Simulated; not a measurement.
# Be chain started as a dimerised line: one chain at several levels of theory, part 2 of 4

How many channels does the Be chain started as a dimerised line carry, and how sure is the answer?

DFT PBE, plane waves, PAW; relaxation of a chain's period (the session's first sound run).

So far. Step 2 (Relaxing the period, level PBE, cutoff 420 eV): The cell's length comes to 4.309 Å with no moment. The two atoms stand evenly on a line, so the true period is half of it. That is +18 % against the start, more than a small adjustment.

## (3) The wire at its relaxed period, level PBE, cutoff 420 eV

This step: DFT PBE, plane waves, PAW; channels and complex bands of a perfect chain.

At the relaxed period the Bloch states of the perfect chain are found at each energy: those that move forward count the open channels, and those that decay describe how a disturbance dies away inside the wire itself. An energy step of 0.035 eV is under the 0.039 eV that the program asks for its thermal average at 300 K.

Contents of input.yaml:

```yaml
crystal:
  lattice:
    - [7.5, 0.0, 0.0]
    - [0.0, 7.5, 0.0]
    - [0.0, 0.0, 4.3086495418]
  atoms:
    - { symbol: Be, position: [0.5, 0.5, 0.974998904] }
    - { symbol: Be, position: [0.5, 0.5, 0.475001096] }
kpoints:
  mp_grid: { grid: [1, 1, 19] }
  band_path: { path: ["Γ", Z], npoints: 60 }
scf:
  occupations: { method: fermi_dirac, width: 0.05 }
hamiltonian:
  xc: pbe
output:
  transmission:
    e_range: [-2, 2]
    de: 0.035
    kmesh: [1, 1]
    reduced_basis: true
    leads: [[0, 0]]
  dos: { projected: true, e_range: [-6, 4] }
  write_potential: true
  write_density: true
  volumetric_format: npy
  elf: true
```

The run is started by

```bash
$ dft run input.yaml --threads 4 --pin off --max-ram 8192MiB --backend cpu --events-out ev --progress --plain --runs-dir out
```

Numbers of over 12 decimals in the logs are rounded to 6 here.

What it wrote:

```text
Warning: the atoms were moved onto the symmetric positions of the space group found under crystal.symmetry.tolerance 1.0e-5 (fractional; no operation is sought that the atoms, as they stand in a round, miss by more than twice it, and no atom is moved by as much as it), and the run uses the moved positions. Before a round's move an operation carried an atom to 9.44e-6 Å from where it should land, the largest such dist [...]
[...]
Crystal: 2 atoms, lattice volume = 242.362 Å³
Basis set: ecut = 420 eV, 4695 PW (Γ)
Bands: 6, of which v1, the nominal top of the filled ones, is band 2 counted from 1 (1 counted from 0)
Symmetry: 32 space group operations
[...]
k-points: 10 of 19
[...]
SCF iter   1: F=—  HF=-180.791937 eV  |F-HF|=—  |Δ(HF+E_count)|=         —  Δρ=4.53e-3  dr2=8.89e-2  ethr=1.77e-3  ⟨swp⟩=6.3  Hψ=612  notcnv=0
[...]
SCF iter   6: F=-180.769999 eV  HF=-180.769999 eV  |F-HF|=6.05e-11  |Δ(HF+E_count)|=   6.15e-9  Δρ=2.24e-7  dr2=2.12e-10  ethr=5.00e-10  ⟨swp⟩=1.2  Hψ=194  notcnv=0
SCF 1 converged in 6 iterations: F = -180.769999 eV  dr2 = 2.12e-10
[...]
NSCF: frozen V_eff on 61 k-points
transmission: 6 of 36 steps passed
transmission: 12 of 36 steps passed
[...]
transmission: 36 of 36 steps passed
WARN: The output density's exchange-correlation potential varies sharply where the density is thin. Do not read a vacuum level from v_tot or v_xc, or from such a field of the output density. On a cell that repeats whose density bears no net charge and no dipole along the vacuum's axis use v_es (v_loc + v_h of the components); under efield.dipole_correction with no amplitude use v_es + v_field, which holds any externa [...]
Second SCF, for the conductance: iteration 1, dr2 3.356e-5 eV
Second SCF, for the conductance: iteration 2, dr2 3.124e-6 eV
Second SCF, for the conductance: iteration 3, dr2 3.947e-8 eV
transmission: 6 of 36 steps passed
transmission: 12 of 36 steps passed
[...]
transmission: 36 of 36 steps passed
SCF converged after 6 iterations
Free energy (F): -180.769999 eV
[...]
Internal energy: -180.766753 eV  (E = F + TS)
E sigma→0 (E₀):  -180.768376 eV
Entropy (-TS):   -0.003246 eV (-1.623 meV/atom)
Fermi energy:    -2.366483 eV
[...]
--- Band table (eV; the first three rows and the last of 10) ---
[...]
--- Transmission ---
  basis      : 497 plane waves across, 6 finite elements along
  points     : 1, standing for a mesh of 1 x 1
  filling    : by a second SCF (3 iterations) under fermi_dirac of width 0.025852 eV on a mesh of 1 x 1 x 25, whose Fermi level is -2.344646 eV
  energies   : 115 from -2.000000 to 1.990000 eV about the Fermi level, 0.035000 eV apart; the leads are filled to 0.000000 eV, and channels, transmission and decay are at -0.005000 eV
  crystal 0  : Be2, at the sites [0, 0], period 4.3086 Å: whole cells are its period
    offset         : up to 0.0000 Å between an atom of the period and one for which it stands
    filled         : 0.1 meV over the level at which it is neutral
    channels       : 0.000000e0 a spin
    conductance    : 2.0198e11 S/m² at 300 K; may be off by some 0.4 % by where its bands' edges are placed, 0.1 % from the distance to neutral
    slowest decay  : 0.1314 /Å at (0.0000, 0.0000)
```

The job ended after 22 s (4 threads of Arm Neoverse V2, shared host; peak memory 0.42 GiB).

Numbers from this step:

| Quantity | Value |
| --- | --- |
| energy at zero smearing | -180.7684 eV |
| channels at the energy nearest the Fermi level, one spin | 0 |
| conductance of the lead as this run defines it | 0.001466 G₀ |
| slowest decay in the lead at the energy nearest the Fermi level | 0.1314 Å⁻¹ |
| band gap | 0.3961 eV |

Table of open channels of the lead, one spin by energy, zero at the Fermi level:

```csv
energy (eV),"open channels of the lead, one spin"
-2.000,1
-1.790,1
-1.615,1
-1.405,1
-1.195,1
-0.985,1
-0.810,1
-0.600,1
-0.390,1
-0.215,1
-0.005,0
0.205,0
0.415,2
0.590,2
0.800,2
1.010,2
1.185,2
1.395,2
1.605,2
1.815,2
```

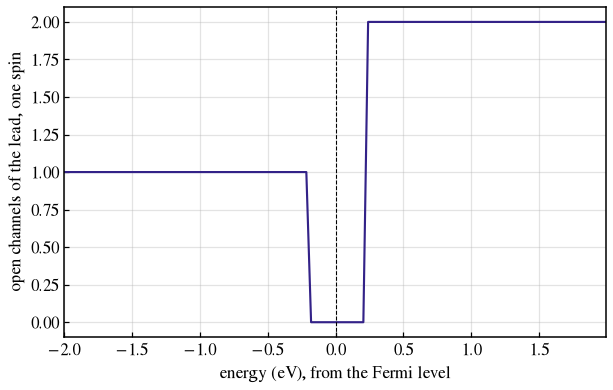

Open channels of the lead, one spin, plotted against energy.

The slowest values at each energy, most degenerate partners merged, listed up to 1.5 1/Å. Table of Im kz of the slowest decaying states by energy, zero at the Fermi level:

```csv
energy (eV),decay 1 (Å⁻¹),decay 2 (Å⁻¹),decay 3 (Å⁻¹),decay 4 (Å⁻¹)
-2.000,0.772,1.12,1.25,1.41
-1.510,0.681,1.06,1.20,1.37
-0.985,0.568,0.993,1.14,1.32
-0.495,0.437,0.922,1.08,1.27
-0.005,0.131,0.242,0.845,1.02
0.485,0.237,0.761,0.951,1.16
1.010,0.291,0.658,0.876,1.10
1.500,0.317,0.545,0.799,1.04
```

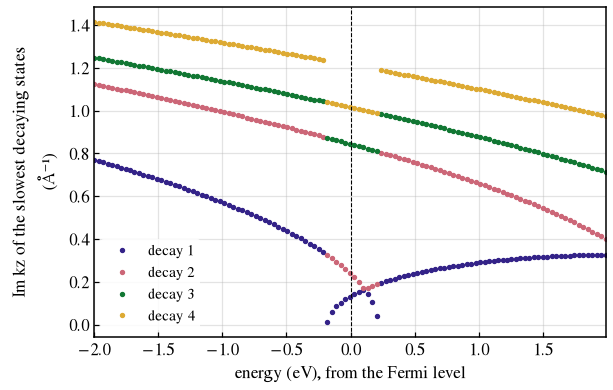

Im kz of the slowest decaying states against energy.

Electronic bands along the path, in eV, zero at the Fermi level; v1 is the highest filled band, c1 the lowest empty one:

| point | v2 | v1 | c1 | c2 | c3 | c4 |
| --- | --- | --- | --- | --- | --- | --- |
| Γ | -3.99 | -0.17 | 0.23 | 0.23 | 2.58 | 3.95 |
| Z | -2.61 | -2.61 | 2.17 | 2.17 | 2.17 | 2.17 |

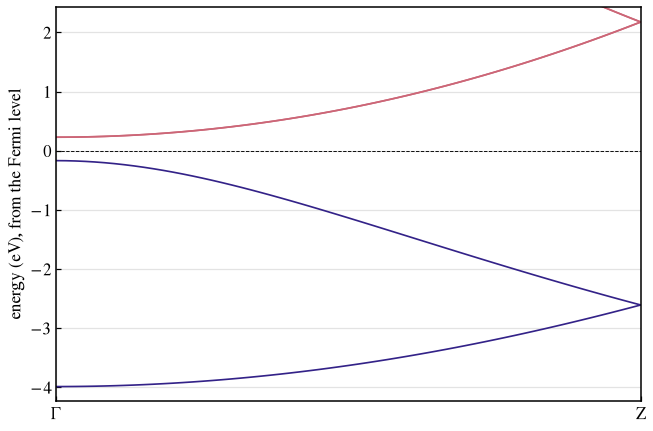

Electronic bands along the path; lines of filled and empty bands in two colours.

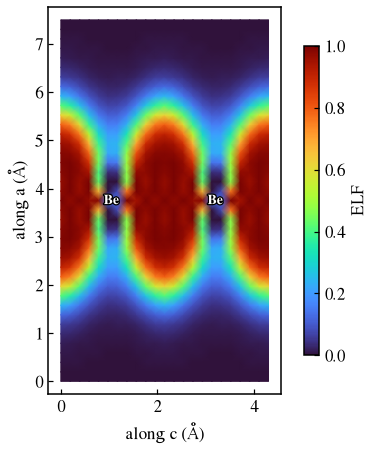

ELF in the ca plane at fractional y = 0.500, with atoms of Be within 0.2 Å of it. It is the smooth field of the valence electrons, not physical close to the nuclei. The map starts off the cell's origin, so that atoms lie inside it.

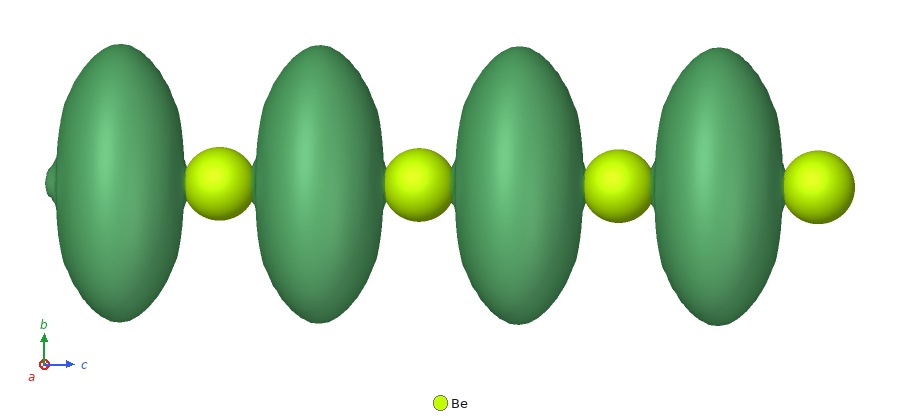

Surface of ELF = 0.85. 1×1×2 cells are drawn.

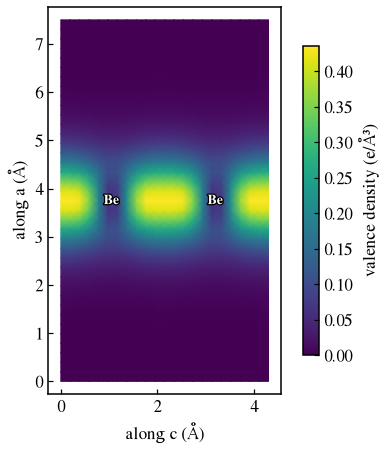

Valence density in the ca plane at fractional y = 0.500, with atoms of Be within 0.2 Å of it. It is the smooth field of the valence electrons, not physical close to the nuclei. The map starts off the cell's origin, so that atoms lie inside it.

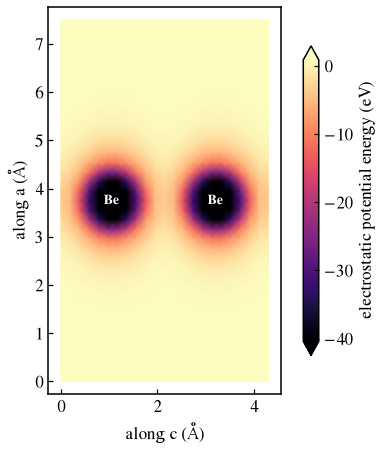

Electrostatic potential energy in the ca plane at fractional y = 0.500, with atoms of Be within 0.2 Å of it. With pseudopotentials it is smooth inside the atoms' cores, unlike the true potential. The map starts off the cell's origin, so that atoms lie inside it.

By hand: the program gives 2.0198 × 10^11 S/m² over the cell's cross-section of 56.25 Å² = 5.625 × 10^-19 m², so one cell conducts 1.136 × 10^-7 S. Divided by G0 = 2e²/h = 7.748 × 10^-5 S this is 0.00147 G0, a resistance of 8802 kΩ.

At the computed energy nearest the Fermi level there are 0 channels a spin, and the thermal average gives 0.00147 G₀; the gap is 0.40 eV.

## (4) The relaxed wire

This step: DFT LDA, plane waves, PAW; relaxation of a chain's period.

The relaxation is repeated under another functional. LDA has no gradient terms and tends to overbind, so it marks the short end of the likely bond lengths.

Contents of input.yaml:

```yaml
crystal:
  lattice:
    - [7.5, 0.0, 0.0]
    - [0.0, 7.5, 0.0]
    - [0.0, 0.0, 3.648]
  atoms:
    - { symbol: Be, position: [0.5, 0.5, 0.0], spin: 0.5 }
    - { symbol: Be, position: [0.5, 0.5, 0.45], spin: 0.5 }
magnetization:
  spin_polarized: true
kpoints:
  mp_grid: { grid: [1, 1, 22] }
scf:
  occupations: { method: fermi_dirac, width: 0.05 }
hamiltonian:
  xc: lda
relax:
  cell: { fix: [a, b, alpha, beta, gamma] }
  max_steps: 60
```

What it wrote:

```text
[...]
Crystal: 2 atoms, lattice volume = 205.200 Å³
Basis set: ecut = 420 eV, 3997 PW (Γ)
Bands: 7, of which v1, the nominal top of the filled ones, is band 2 counted from 1 (1 counted from 0)
Symmetry: 16 space group operations
[...]
k-points: 12 of 22
[...]
Starting moments: Σ|m| = 1 μB on 2 of 2 sites
[...]
0.000000      -0.091560       0.000000
        0.000000       0.000000       0.044366
  P = ⅓ Tr σ = -0.0463 GPa (-0.463 kbar)
--- Relaxed structure (5 steps of the walk, 5 accepted, 1 SCFs on fresh bases) ---
[...]
cell:  # Å, volume = 240.4318 Å³
    - [7.5, 0.0, 0.0]
    - [0.0, 7.5, 0.0]
    - [0.0, 0.0, 4.274343]
  atoms:
    - { symbol: Be, position: [0.5, 0.5, -0.025005] }
    - { symbol: Be, position: [0.5, 0.5, 0.475005] }
[key lines of the parts left out:]
SCF converged after 4 iterations
Magnetization: -0.0000 μB (2.0000 up, 2.0000 down)
Free energy (F): -171.044174 eV
Fermi energy:    -2.520953 eV
```

Wall time 5.2 s (4 threads); peak memory 0.38 GiB; 18 s of CPU time.

Step by step:

| step | energy less that of the first step (eV) | largest force component (eV/Å) | pressure (GPa) | volume (Å³) |
| --- | --- | --- | --- | --- |
| 1 | 0.0000 | 5.7173 | 3.03 | 205.20 |
| 2 | -0.8426 | 1.8271 | 1.67 | 215.42 |
| 3 | -1.1402 | 0.5663 | 0.89 | 225.38 |
| 4 | -1.2610 | 0.2127 | 0.21 | 235.64 |
| 5 | -1.2748 | 0.0005 | -0.06 | 240.43 |
| 6* | -1.2777 | 0.0005 | -0.05 | 240.43 |

Relaxation steps marked * repeat the geometry before them on a plane-wave basis chosen anew for their cell, so energy and pressure can jump there.

The run keeps the 16 symmetry operations that it works with, so distortions that break them were not tested.

```
cell as run  before  after   change
      c (Å)   3.648  4.274  +17.2 %
```

The atoms that moved most (Å, along periodic axes as changes of fractional coordinates times the final cell, across vacuum about the mean position):

| atom | dx | dy | dz | length |
| --- | --- | --- | --- | --- |
| Be1 | 0.000 | 0.000 | -0.107 | 0.107 |
| Be2 | 0.000 | 0.000 | 0.107 | 0.107 |

The relaxed structure:

```cif
data_structure
_symmetry_space_group_name_H-M 'P 1'
_symmetry_Int_Tables_number 1
_cell_length_a 7.5000
_cell_length_b 7.5000
_cell_length_c 4.2743
_cell_angle_alpha 90.000
_cell_angle_beta 90.000
_cell_angle_gamma 90.000
_cell_volume 240.43
loop_
_atom_site_label
_atom_site_type_symbol
_atom_site_fract_x
_atom_site_fract_y
_atom_site_fract_z
_atom_site_occupancy
Be1 Be 0.50000 0.50000 0.97500 1
Be2 Be 0.50000 0.50000 0.47500 1
```

The cell's length comes to 4.274 Å, -0.8 % against the first run, with no moment. The two atoms stand evenly on a line, so the true period is half of it. That is +17 % against the start, more than a small adjustment.

The cell grew by 17.2 % in its periodic edges. From the first step to the last the energy fell by 1.278 eV, across changes of basis, and the largest move was 0.11 Å (Be1 and 1 other atom alike).

## (5) The perfect wire, level LDA, cutoff 420 eV

This step: DFT LDA, plane waves, PAW; channels and complex bands of a perfect chain.

The channels are counted again under LDA, at the period that it gave.

Contents of input.yaml:

```yaml
crystal:
  lattice:
    - [7.5, 0.0, 0.0]
    - [0.0, 7.5, 0.0]
    - [0.0, 0.0, 4.2743434975]
  atoms:
    - { symbol: Be, position: [0.5, 0.5, 0.974995099] }
    - { symbol: Be, position: [0.5, 0.5, 0.475004901] }
kpoints:
  mp_grid: { grid: [1, 1, 19] }
  band_path: { path: ["Γ", Z], npoints: 60 }
scf:
  occupations: { method: fermi_dirac, width: 0.05 }
hamiltonian:
  xc: lda
output:
  transmission:
    e_range: [-2, 2]
    de: 0.035
    kmesh: [1, 1]
    reduced_basis: true
    leads: [[0, 0]]
  dos: { projected: true, e_range: [-6, 4] }
```

What it wrote:

```text
[...]
Crystal: 2 atoms, lattice volume = 240.432 Å³
Basis set: ecut = 420 eV, 4679 PW (Γ)
Bands: 6, of which v1, the nominal top of the filled ones, is band 2 counted from 1 (1 counted from 0)
Symmetry: 32 space group operations
[...]
k-points: 10 of 19
[...]
--- Band table (eV; the first three rows and the last of 10) ---
[...]
--- Transmission ---
  basis      : 497 plane waves across, 6 finite elements along
  points     : 1, standing for a mesh of 1 x 1
[...]
crystal 0  : Be2, at the sites [0, 0], period 4.2743 Å: whole cells are its period
[...]
filled         : 0.1 meV over the level at which it is neutral
    channels       : 0.000000e0 a spin
[...]
slowest decay  : 0.1100 /Å at (0.0000, 0.0000)
[key lines of the parts left out:]
SCF converged after 6 iterations
Free energy (F): -171.044174 eV
Fermi energy:    -2.520982 eV
```

Run time: 19 s. Hardware: 4 threads; peak memory 0.4 GiB.

At the computed energy nearest the Fermi level there are 0 channels a spin, and the thermal average gives 0.0146 G₀; the gap is 0.29 eV.

For the conductance of the lead as this run defines it, step 3 gave 0.00147 G₀; this run, with LDA and another cell, gives 0.0146 G₀ (+893 %).

## (6) Relaxing the period, cutoff 500 eV

This step: DFT r2SCAN, plane waves, PAW; relaxation of a chain's period.

The relaxation is repeated under another functional. r2SCAN also reads the kinetic-energy density; it often gives larger moments and wider gaps than PBE, at a higher cost. Against the first PBE run of this kind, the cutoff is 500 eV against 420.

Contents of input.yaml:

```yaml
crystal:
  lattice:
    - [7.5, 0.0, 0.0]
    - [0.0, 7.5, 0.0]
    - [0.0, 0.0, 3.648]
  atoms:
    - { symbol: Be, position: [0.5, 0.5, 0.0], spin: 0.5 }
    - { symbol: Be, position: [0.5, 0.5, 0.45], spin: 0.5 }
magnetization:
  spin_polarized: true
kpoints:
  mp_grid: { grid: [1, 1, 22] }
scf:
  occupations: { method: fermi_dirac, width: 0.05 }
hamiltonian:
  xc: r2scan
relax:
  cell: { fix: [a, b, alpha, beta, gamma] }
  max_steps: 60
```

What it wrote:

```text
[...]
Crystal: 2 atoms, lattice volume = 205.200 Å³
Basis set: ecut = 500 eV, 5253 PW (Γ), exchange–correlation on 240×240×108 points (64 copies of the dense FFT grid, shifted against one another)
Bands: 7, of which v1, the nominal top of the filled ones, is band 2 counted from 1 (1 counted from 0)
Symmetry: 16 space group operations
[...]
0.000000      -0.086457       0.000000
        0.000000       0.000000      -0.002458
  P = ⅓ Tr σ = -0.0585 GPa (-0.585 kbar)
--- Relaxed structure (6 steps of the walk, 6 accepted, 1 SCFs on fresh bases) ---
[...]
cell:  # Å, volume = 243.3076 Å³
    - [7.5, 0.0, 0.0]
    - [0.0, 7.5, 0.0]
    - [0.0, 0.0, 4.325469]
  atoms:
    - { symbol: Be, position: [0.5, 0.5, -0.025085] }
    - { symbol: Be, position: [0.5, 0.5, 0.475085] }
[key lines of the parts left out:]
SCF converged after 6 iterations
Magnetization: -0.0000 μB (2.0000 up, 2.0000 down)
Free energy (F): -181.782774 eV
Fermi energy:    -2.282424 eV
```

Elapsed: 31 s, on 4 threads; peak memory 0.91 GiB; 1.9 min of CPU time.

The steps of the relaxation:

```
step  energy less that of the first step (eV)  largest force component (eV/Å)  pressure (GPa)  volume (Å³)
   1                                   0.0000                          5.8784            3.24       205.20
   2                                  -0.8969                          1.8099            1.95       215.21
   3                                  -1.2694                          0.5369            1.21       225.07
   4                                  -1.4364                          0.2817            0.42       235.33
   5                                  -1.4710                          0.0847            0.04       241.54
   6                                  -1.4728                          0.0086           -0.06       243.31
  7*                                  -1.4732                          0.0086           -0.06       243.31
```

Relaxation steps marked * repeat the geometry before them on a plane-wave basis chosen anew for their cell, so energy and pressure can jump there.

The run keeps the 16 symmetry operations that it works with, so distortions that break them were not tested.

| cell as run | before | after | change |
| --- | --- | --- | --- |
| c (Å) | 3.648 | 4.325 | +18.6 % |

The atoms that moved most (Å, along periodic axes as changes of fractional coordinates times the final cell, across vacuum about the mean position):

```
atom     dx     dy      dz  length
 Be1  0.000  0.000  -0.109   0.109
 Be2  0.000  0.000   0.109   0.109
```

Final coordinates:

```xyz
2
Lattice="7.5000 0.0000 0.0000 0.0000 7.5000 0.0000 0.0000 0.0000 4.3255" Properties=species:S:1:pos:R:3
Be    3.7500    3.7500   -0.1085
Be    3.7500    3.7500    2.0550
```

The cell's length comes to 4.325 Å, +0.4 % against the first run, with no moment. The two atoms stand evenly on a line, so the true period is half of it. That is +19 % against the start, more than a small adjustment.

The cell grew by 18.6 % in its periodic edges. First to last step the energy falls by 1.473 eV, across changes of basis; the largest move, 0.11 Å, is that of Be1 and 1 other atom alike.

## (7) The perfect wire, level r2SCAN, cutoff 500 eV

This step: DFT r2SCAN, plane waves, PAW; channels and complex bands of a perfect chain.

The channels are counted again under r2SCAN, at the period that it gave. Its window is narrower, to save time.

Contents of input.yaml:

```yaml
crystal:
  lattice:
    - [7.5, 0.0, 0.0]
    - [0.0, 7.5, 0.0]
    - [0.0, 0.0, 4.3254692495]
  atoms:
    - { symbol: Be, position: [0.5, 0.5, 0.974915112] }
    - { symbol: Be, position: [0.5, 0.5, 0.475084888] }
kpoints:
  mp_grid: { grid: [1, 1, 19] }
  band_path: { path: ["Γ", Z], npoints: 60 }
scf:
  occupations: { method: fermi_dirac, width: 0.05 }
hamiltonian:
  xc: r2scan
output:
  transmission:
    e_range: [-0.7, 0.7]
    de: 0.035
    kmesh: [1, 1]
    reduced_basis: true
    leads: [[0, 0]]
  dos: { projected: true, e_range: [-6, 4] }
```

What it wrote:

```text
[...]
Crystal: 2 atoms, lattice volume = 243.308 Å³
Basis set: ecut = 500 eV, 6143 PW (Γ), exchange–correlation on 240×240×128 points (64 copies of the dense FFT grid, shifted against one another)
Bands: 6, of which v1, the nominal top of the filled ones, is band 2 counted from 1 (1 counted from 0)
Symmetry: 16 space group operations
[...]
k-points: 10 of 19
[...]
--- Band table (eV; the first three rows and the last of 10) ---
[...]
--- Transmission ---
  basis      : 593 plane waves across, 6 finite elements along
  points     : 1, standing for a mesh of 1 x 1
[...]
crystal 0  : Be2, at the sites [0, 0], period 4.3255 Å: whole cells are its period
[...]
filled         : 0.1 meV over the level at which it is neutral
    channels       : 0.000000e0 a spin
[...]
slowest decay  : 0.1701 /Å at (0.0000, 0.0000)
[key lines of the parts left out:]
SCF converged after 6 iterations
Free energy (F): -181.782775 eV
Fermi energy:    -2.282512 eV
```

Run time: 34 s. Hardware: 4 threads; peak memory 0.83 GiB.

Open channels of the lead, one spin against energy, zero at the Fermi level:

| energy (eV) | open channels of the lead, one spin |
| --- | --- |
| -0.700 | 1 |
| -0.630 | 1 |
| -0.525 | 1 |
| -0.455 | 1 |
| -0.385 | 1 |
| -0.280 | 0 |
| -0.210 | 0 |
| -0.140 | 0 |
| -0.035 | 0 |
| 0.000 | 0 |
| 0.035 | 0 |
| 0.140 | 0 |
| 0.210 | 0 |
| 0.280 | 0 |
| 0.385 | 2 |
| 0.455 | 2 |
| 0.525 | 2 |
| 0.630 | 2 |
| 0.700 | 2 |

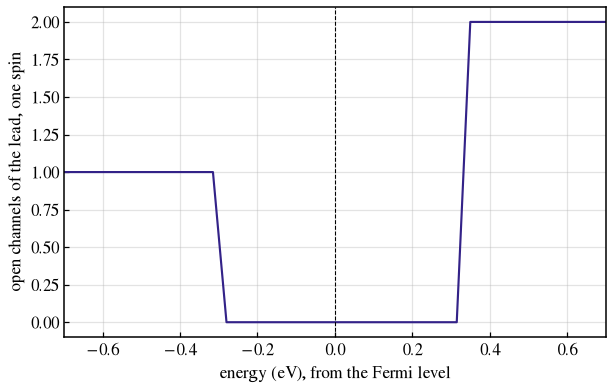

Open channels of the lead, one spin against energy.

At the computed energy nearest the Fermi level there are 0 channels a spin, and the thermal average gives 1.2e-5 G₀; the gap is 0.64 eV.

[end of part 2 of 4]

[Logs are printed without paths, hosts, clocks, repeated set-up lines and the standing remarks that a program may print on its own settings, such as how far it seeks lower states.]

[Hosts, paths, dates, database ids (printed as entryN), source tags and the programs' standing remarks are cut or masked in the printed files.]
